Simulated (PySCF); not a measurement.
## Electronic structure of C6O3S3W (fac-W(CS)3(CO)3) in real space

The calculation's input:

```
{"job": {"kind": "uv", "xc": "CAM-B3LYP", "basis": "def2-SVPD", "ip": true, "nstates": 10}, "charge": 0, "multiplicity": 1}
W     -0.041169    -0.049055    -0.044094
C     -0.043327    -0.039994     1.981935
S     -0.017550     0.000824     3.528453
C      0.003447    -0.010899    -2.157429
O      0.050692     0.032855    -3.295291
C      1.984369    -0.028379    -0.004456
S      3.529441     0.021036     0.061362
C     -2.155202    -0.023548    -0.038552
O     -3.294083     0.012011    -0.013902
C     -0.024150     1.976035    -0.014510
S      0.020410     3.521556     0.041708
C     -0.011485    -2.163033    -0.027560
O      0.029236    -3.301519     0.004536
```

Command:

```sh
OMP_NUM_THREADS=1 python probes_run.py task.json out
```

Geometry: PBE0-D3(BJ)/def2-SVP; core potentials replace the inner electrons of W.

Theory: CAM-B3LYP/def2-SVPD, SCF density, gas phase, scalar-relativistic core potentials on the heavy atoms (PySCF 2.14.0).

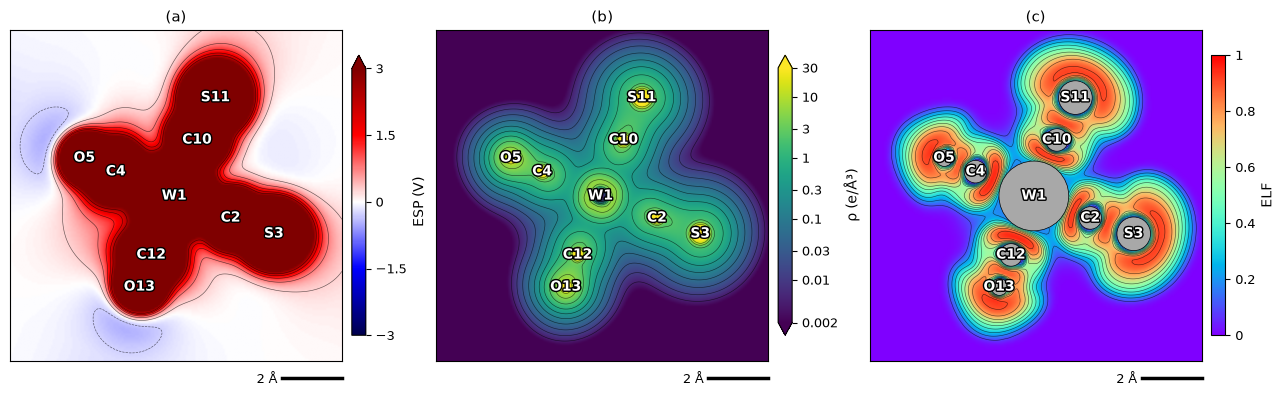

Figure 1. (a) molecular electrostatic potential; (b) electron density; (c) ELF on the plane of atoms C4, W1 and C12. Grey discs cover the atomic cores in the ELF map.

> What do the fields say about this system?

Atoms in the plane: W, C, S and O.
C–O (1.14 Å): the density is about 4 e/Å³ at the midpoint; the ELF peaks at about 0.85 between the atoms: a multiple bond.
C–S (1.55 Å): ρ at the midpoint is about 1.9 e/Å³; the ELF peaks at about 0.90 between the atoms; localised, covalent bonding.
C–W (2.03 Å): ρ is about 0.83 e/Å³ halfway; the ELF peaks at about 0.90 in the valence shell of C, 0.6 Å from its nucleus, and is about 0.20 at the midpoint.
C–W (2.11 Å): the density is about 0.65 e/Å³ at the midpoint; the ELF peaks at about 0.95 in the valence shell of C, 0.6 Å from its nucleus, and is about 0.15 at the midpoint.
The ELF also peaks beside O13, S3, O5 and S11, away from the bonds: lone-pair regions.
In this plane, outside the dense part of the molecule, the potential is most negative (−0.5 V) near O5 and O13.

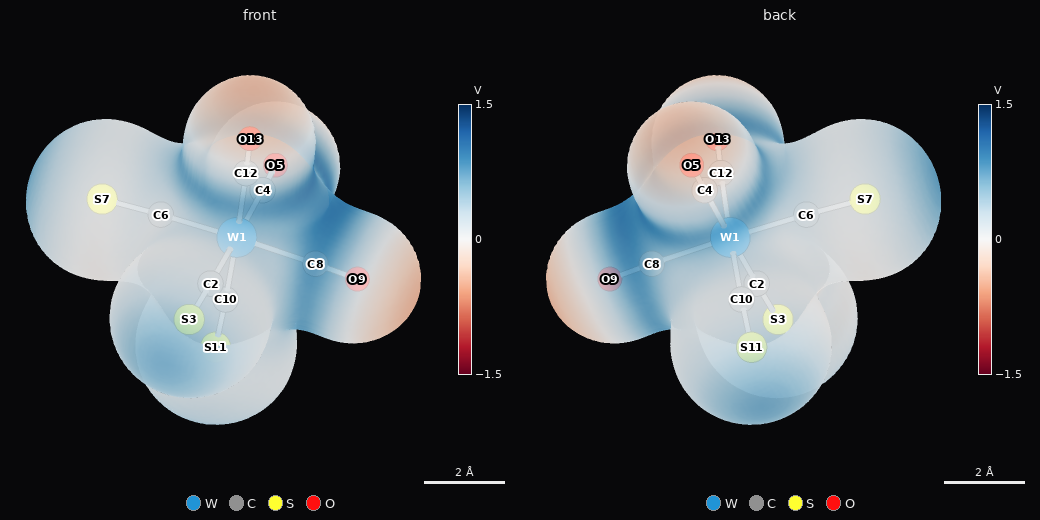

Figure 2. The electrostatic potential painted on the density surface at 0.002 e/bohr³, seen from the front and from behind; the colour scale runs from red (negative) to blue (positive).

> Which sites attract a positive test charge, and which a negative one?

A positive charge is drawn to the negative regions and a negative charge to the positive ones. The most negative region (about −0.4 V) lies over O5, O9 and O13, the most positive (about +1.0 V) over C4, C8 and C12.

The TDDFT CAM-B3LYP/def2-SVPD run behind this (13 atoms in its input) took 8.1 min of wall time on one thread of Intel Xeon 6975P-C, with a peak memory of 1.9 GiB. The host was shared, so the time is rough.
